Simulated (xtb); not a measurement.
**Geometry relaxation, with input and output: C2H6OSi2 (part 1 of 4)**

C2H6OSi2, SMILES [SiH3]C1=C[SiH2]O1, computed with GFN2-xTB (xtb 6.7.1).

The geometry comes from this level: PBE0-D4/def2-TZVP.

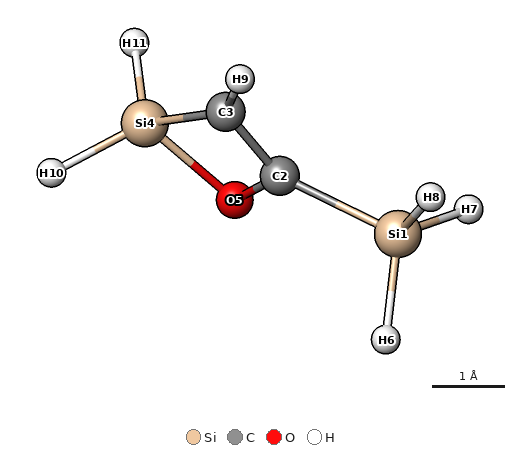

Figure 1. The input geometry (ball-and-stick view, seen at a tilt; atoms are numbered from 1 in the order of the input). Bond lengths as drawn: C–C 1.35 Å, C–H 1.08 Å, C–O 1.40 Å, C–Si 1.83 to 1.88 Å, H–Si 1.48 Å and O–Si 1.71 Å.

Input (struc.xyz)
```
11

Si    -1.845500     0.430400     0.623600
C     -0.110600     0.029900     0.026400
C      0.908000    -0.656600     0.585800
Si     1.789000    -0.242300    -0.964800
O      0.275800     0.499300    -1.233900
H     -2.020800     1.902800     0.690800
H     -2.839800    -0.140900    -0.319000
H     -2.008700    -0.169800     1.970700
H      0.933800    -1.143300     1.546300
H      2.902700     0.737800    -0.946700
H      2.081400    -1.304400    -1.958700
```

File input.inp
```
$chrg 0
$spin 0
$end
```

Machine: 1 thread of Arm Neoverse V2, 128 GiB of memory available, shared host.

Launched with:
```bash
xtb struc.xyz --gfn 2 --ohess vtight --input input.inp -P 1 > xtb.out 2> xtb.err
```

The program's output
```
* xtb version 6.7.1
   ID    Z sym.   atoms
    1   14 Si     1, 4
    2    6 C      2, 3
    3    8 O      5
    4    1 H      6-11

           -------------------------------------------------
          |                Calculation Setup                |
           -------------------------------------------------

          program call               : xtb struc.xyz --gfn 2 --ohess vtight --input input.inp -P 1
          coordinate file            : struc.xyz
          omp threads                :                     1

           -------------------------------------------------
          |                 G F N 2 - x T B                 |
           -------------------------------------------------

      * Hamiltonian:
        H0-scaling (s, p, d)           1.850000    2.230000    2.230000
        zeta-weighting                 0.500000
      * Dispersion:
        s8                             2.700000
        a1                             0.520000
        a2                             5.000000
        s9                             5.000000
      * Repulsion:
        kExp                           1.500000    1.000000
        rExp                           1.000000
      * Coulomb:
        alpha                          2.000000
        third order                    shell-resolved
        anisotropic                    true
        a3                             3.000000
        a5                             4.000000
        cn-shift                       1.200000
        cn-exp                         4.000000
        max-rad                        5.000000

          ...................................................
          :                      SETUP                      :
          :.................................................:
          :  # basis functions                  38          :
          :  # atomic orbitals                  36          :
          :  # shells                           18          :
          :  # electrons                        28          :
          :  max. iterations                   250          :
          :  Hamiltonian                  GFN2-xTB          :
          :  restarted?                      false          :
          :  GBSA solvation                  false          :
          :  PC potential                    false          :
          :  electronic temp.          300.0000000     K    :
          :  accuracy                    1.0000000          :
          :  -> integral cutoff          0.2500000E+02      :
          :  -> integral neglect         0.1000000E-07      :
          :  -> SCF convergence          0.1000000E-05 Eh   :
          :  -> wf. convergence          0.1000000E-03 e    :
          :  Broyden damping             0.4000000          :
          :  net charge                          0          :
          :  unpaired electrons                  0          :
          ...................................................

 iter      E             dE          RMSdq      gap      omega  full diag
   1    -14.8315555 -0.148316E+02  0.781E+00    3.81       0.0  T
   2    -14.9711017 -0.139546E+00  0.343E+00    3.35       1.0  T
   3    -14.9664564  0.464535E-02  0.286E+00    3.56       1.0  T
   4    -14.9839450 -0.174886E-01  0.153E+00    3.57       1.0  T
   5    -14.9822593  0.168569E-02  0.758E-01    3.60       1.0  T
   6    -14.9844183 -0.215903E-02  0.463E-01    3.56       1.0  T
   7    -14.9853519 -0.933600E-03  0.109E-01    3.57       1.0  T
   8    -14.9853529 -0.102784E-05  0.278E-02    3.57       1.1  T
   9    -14.9853552 -0.229544E-05  0.110E-02    3.57       2.7  T
  10    -14.9853553 -0.454103E-07  0.526E-03    3.57       5.7  T
  11    -14.9853553 -0.443159E-07  0.250E-03    3.57      12.1  T
  12    -14.9853553 -0.435621E-08  0.100E-03    3.57      30.1  T
  13    -14.9853553 -0.167131E-08  0.453E-04    3.57      66.5  T
  14    -14.9853553 -0.997915E-09  0.134E-04    3.57     225.5  T

   *** convergence criteria satisfied after 14 iterations ***

         #    Occupation            Energy/Eh            Energy/eV
      -------------------------------------------------------------
         1        2.0000           -0.7690443             -20.9268
       ...           ...                  ...                  ...
         8        2.0000           -0.4744769             -12.9112
         9        2.0000           -0.4332552             -11.7895
        10        2.0000           -0.4296157             -11.6904
        11        2.0000           -0.4266757             -11.6104
        12        2.0000           -0.4266524             -11.6098
        13        2.0000           -0.3814678             -10.3803
        14        2.0000           -0.3810932             -10.3701 (HOMO)
        15                         -0.2498625              -6.7991 (LUMO)
        16                         -0.2102184              -5.7203
        17                         -0.1816038              -4.9417
        18                         -0.1713831              -4.6636
        19                         -0.1624088              -4.4194
       ...                                ...                  ...
        36                          0.7096191              19.3097
      -------------------------------------------------------------
                  HL-Gap            0.1312307 Eh            3.5710 eV
             Fermi-level           -0.3154779 Eh           -8.5846 eV

 SCC (total)                   0 d,  0 h,  0 min,  0.006 sec
 SCC setup                      ...        0 min,  0.000 sec (  1.043%)
 Dispersion                     ...        0 min,  0.000 sec (  0.740%)
 classical contributions        ...        0 min,  0.000 sec (  0.097%)
 integral evaluation            ...        0 min,  0.001 sec ( 13.039%)
 iterations                     ...        0 min,  0.004 sec ( 61.134%)
 molecular gradient             ...        0 min,  0.001 sec ( 22.923%)
 printout                       ...        0 min,  0.000 sec (  0.853%)

         :::::::::::::::::::::::::::::::::::::::::::::::::::::
         ::                     SUMMARY                     ::
         :::::::::::::::::::::::::::::::::::::::::::::::::::::
         :: total energy             -14.834704218399 Eh    ::
         :: gradient norm              0.059921344194 Eh/a0 ::
         :: HOMO-LUMO gap              3.570968537416 eV    ::
         ::.................................................::
         :: SCC energy               -14.985351320526 Eh    ::
         :: -> isotropic ES            0.051893100690 Eh    ::
         :: -> anisotropic ES          0.001386963637 Eh    ::
         :: -> anisotropic XC          0.004286767099 Eh    ::
         :: -> dispersion             -0.007525698990 Eh    ::
         :: repulsion energy           0.150647102127 Eh    ::
         :: add. restraining           0.000000000000 Eh    ::
         :: total charge               0.000000000000 e     ::
         :::::::::::::::::::::::::::::::::::::::::::::::::::::

      -----------------------------------------------------------
     |                   =====================                   |
     |                        A N C O P T                        |
     |                   =====================                   |
     |               Approximate Normal Coordinate               |
     |                Rational Function Optimizer                |
      -----------------------------------------------------------

          ...................................................
          :                      SETUP                      :
          :.................................................:
          :   optimization level         verytight          :
          :   max. optcycles                   220          :
          :   ANC micro-cycles                  20          :
          :   degrees of freedom                27          :
          :.................................................:
          :   RF solver                   davidson          :
          :   write xtbopt.log                true          :
          :   linear?                        false          :
          :   energy convergence         0.1000000E-06 Eh   :
          :   grad. convergence          0.2000000E-03 Eh/α :
          :   maximum RF displ.          1.0000000          :
          :   Hlow (freq-cutoff)         0.1000000E-01      :
          :   Hmax (freq-cutoff)         5.0000000          :
          :   S6 in model hess.         20.0000000          :
          ...................................................

generating ANC from exact Hessian ...
Using Lindh-Hessian (1995)
 Shifting diagonal of input Hessian by    8.5412381660394492E-003
 Lowest  eigenvalues of input Hessian
    0.000000    0.000000    0.000000    0.000000    0.000000    0.000000
    0.010000    0.011317    0.015332    0.019634    0.022564    0.022714
    0.025579    0.031304    0.032860    0.039438    0.054269    0.057237
 Highest eigenvalues
    0.580730    0.740641    1.108200    1.392668    1.446184    1.771941

........................................................................
.............................. CYCLE    1 ..............................
........................................................................

 iter      E             dE          RMSdq      gap      omega  full diag
   1    -14.9853553 -0.149854E+02  0.256E-05    3.57       0.0  T
   2    -14.9853553 -0.811795E-12  0.133E-05    3.57    2271.8  T
   3    -14.9853553 -0.355271E-13  0.101E-05    3.57    2972.2  T
     SCC iter.                  ...        0 min,  0.001 sec
     gradient                   ...        0 min,  0.001 sec
 * total energy  :   -14.8347042 Eh     change       -0.2031975E-10 Eh
   gradient norm :     0.0599214 Eh/α   predicted     0.0000000E+00 (-100.00%)
   displ. norm   :     0.1633978 α      lambda       -0.6478555E-02
   maximum displ.:     0.0981490 α      in ANC's #10, #18, #23, ...

........................................................................
.............................. CYCLE    2 ..............................
........................................................................

 iter      E             dE          RMSdq      gap      omega  full diag
   1    -14.9948017 -0.149948E+02  0.468E-01    3.59       0.0  T
   2    -14.9948253 -0.236108E-04  0.295E-01    3.59       1.0  T
   3    -14.9945407  0.284571E-03  0.206E-01    3.56       1.0  T
   4    -14.9948614 -0.320649E-03  0.347E-02    3.58       1.0  T
   5    -14.9948654 -0.409413E-05  0.213E-02    3.58       1.4  T
   6    -14.9948661 -0.669548E-06  0.128E-02    3.58       2.3  T
   7    -14.9948661 -0.245739E-07  0.508E-03    3.58       5.9  T
   8    -14.9948662 -0.780601E-07  0.158E-03    3.58      19.1  T
   9    -14.9948662 -0.220790E-08  0.473E-04    3.58      63.7  T
  10    -14.9948662 -0.279682E-09  0.165E-04    3.58     182.8  T
     SCC iter.                  ...        0 min,  0.003 sec
     gradient                   ...        0 min,  0.001 sec
 * total energy  :   -14.8390767 Eh     change       -0.4372456E-02 Eh
   gradient norm :     0.0234271 Eh/α   predicted    -0.3325761E-02 ( -23.94%)
   displ. norm   :     0.1132304 α      lambda       -0.1443972E-02
   maximum displ.:     0.0689845 α      in ANC's #3, #10, #23, ...

........................................................................
.............................. CYCLE    3 ..............................
........................................................................

 iter      E             dE          RMSdq      gap      omega  full diag
   1    -14.9973818 -0.149974E+02  0.269E-01    3.57       0.0  T
   2    -14.9973829 -0.113511E-05  0.187E-01    3.57       1.0  T
   3    -14.9972903  0.926301E-04  0.139E-01    3.56       1.0  T
   4    -14.9974156 -0.125303E-03  0.260E-02    3.56       1.2  T
   5    -14.9974178 -0.215238E-05  0.141E-02    3.57       2.1  T
   6    -14.9974183 -0.557517E-06  0.760E-03    3.57       4.0  T
   7    -14.9974183 -0.216970E-07  0.304E-03    3.57       9.9  T
   8    -14.9974184 -0.151158E-07  0.959E-04    3.57      31.4  T
   9    -14.9974184 -0.699789E-09  0.439E-04    3.57      68.7  T
     SCC iter.                  ...        0 min,  0.002 sec
     gradient                   ...        0 min,  0.001 sec
 * total energy  :   -14.8398639 Eh     change       -0.7872042E-03 Eh
   gradient norm :     0.0052290 Eh/α   predicted    -0.7312439E-03 (  -7.11%)
   displ. norm   :     0.0555796 α      lambda       -0.9543593E-04
   maximum displ.:     0.0483921 α      in ANC's #3, #10, #11, ...

........................................................................
.............................. CYCLE    4 ..............................
........................................................................

 iter      E             dE          RMSdq      gap      omega  full diag
   1    -14.9964542 -0.149965E+02  0.536E-02    3.57       0.0  T
   2    -14.9964534  0.775226E-06  0.454E-02    3.57       1.0  T
   3    -14.9964573 -0.383294E-05  0.290E-02    3.57       1.0  T
   4    -14.9964582 -0.983890E-06  0.768E-03    3.57       3.9  T
   5    -14.9964585 -0.283891E-06  0.490E-03    3.57       6.2  T
   6    -14.9964586 -0.472292E-07  0.208E-03    3.57      14.5  T
   7    -14.9964586 -0.397975E-09  0.564E-04    3.57      53.5  T
   8    -14.9964586 -0.515463E-09  0.221E-04    3.57     136.6  T
     SCC iter.                  ...        0 min,  0.002 sec
     gradient                   ...        0 min,  0.001 sec
 * total energy  :   -14.8399365 Eh     change       -0.7262902E-04 Eh
   gradient norm :     0.0035106 Eh/α   predicted    -0.4786649E-04 ( -34.09%)
   displ. norm   :     0.0973509 α      lambda       -0.9482740E-04
   maximum displ.:     0.0885204 α      in ANC's #3, #11, #10, ...

........................................................................
.............................. CYCLE    5 ..............................
........................................................................

 iter      E             dE          RMSdq      gap      omega  full diag
   1    -14.9955546 -0.149956E+02  0.803E-02    3.57       0.0  T
   2    -14.9955532  0.142026E-05  0.721E-02    3.58       1.0  T
   3    -14.9955611 -0.796992E-05  0.468E-02    3.58       1.0  T
   4    -14.9955623 -0.119728E-05  0.117E-02    3.58       2.6  T
   5    -14.9955631 -0.730984E-06  0.661E-03    3.58       4.6  T
   6    -14.9955631 -0.803609E-07  0.266E-03    3.58      11.3  T
   7    -14.9955632 -0.807983E-09  0.972E-04    3.58      31.0  T
   8    -14.9955632 -0.584548E-09  0.210E-04    3.58     143.4  T
     SCC iter.                  ...        0 min,  0.002 sec
     gradient                   ...        0 min,  0.003 sec
 * total energy  :   -14.8399950 Eh     change       -0.5847301E-04 Eh
   gradient norm :     0.0029893 Eh/α   predicted    -0.4786305E-04 ( -18.15%)
   displ. norm   :     0.0452450 α      lambda       -0.2292134E-04
   maximum displ.:     0.0412788 α      in ANC's #3, #11, #7, ...

........................................................................
.............................. CYCLE    6 ..............................
........................................................................
```

The xtb run behind this (11 atoms in its input) took 0.36 s on one thread of Arm Neoverse V2. The machine was shared, so the time is rough.
